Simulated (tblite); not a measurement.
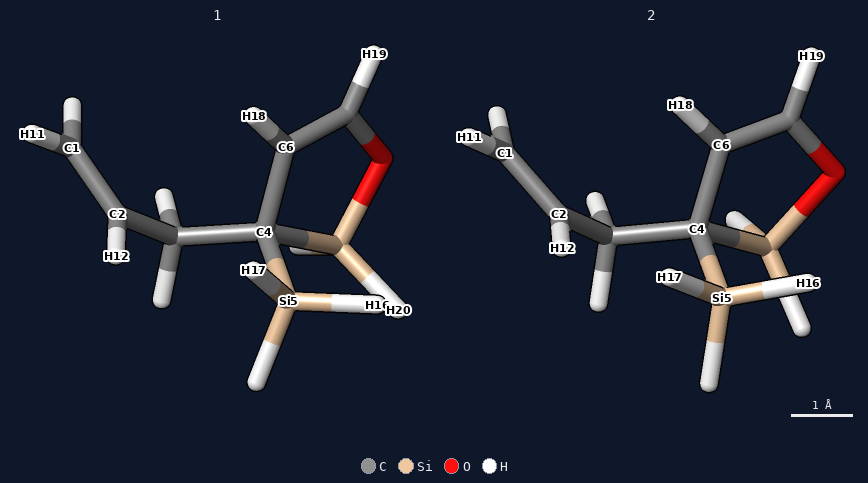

Two geometries of C$_{6}$H$_{12}$OSi$_{2}$, drawn at one scale. One is the start of a relaxation, the other its converged end. Style: stick. Shown at a tilt.

All numbers below come from GFN2-xTB geometry optimisation, gas phase in tblite 0.8.0. 

Question: Which of the two is the end point?

Answer: Structure 1 is the relaxed one. After 95 geometry steps the energy has fallen by 0.719 eV. The atom that moves furthest after the best rigid fit is an H atom (0.60 Å). Largest moves by element: H 0.60 Å, O 0.50 Å, C 0.18 Å, Si 0.09 Å. Near-neighbour distances that change, for instance: O–Si 1.766 → 1.646 Å, C–Si 1.874 → 1.925 Å, C–C 1.275 → 1.322 Å, C–H 1.119 → 1.076 Å. Bond angles that change, for instance: C–O–Si 104.4° → 111.9°, C–C–H 122.2° → 115.3°, C–C–C 106.6° → 112.7°. Among other motions, torsion angles change about C–Si by about 20°, O–Si by about 20°. The run took 0.94 s on 1 thread of Arm Neoverse V1 (shared host).
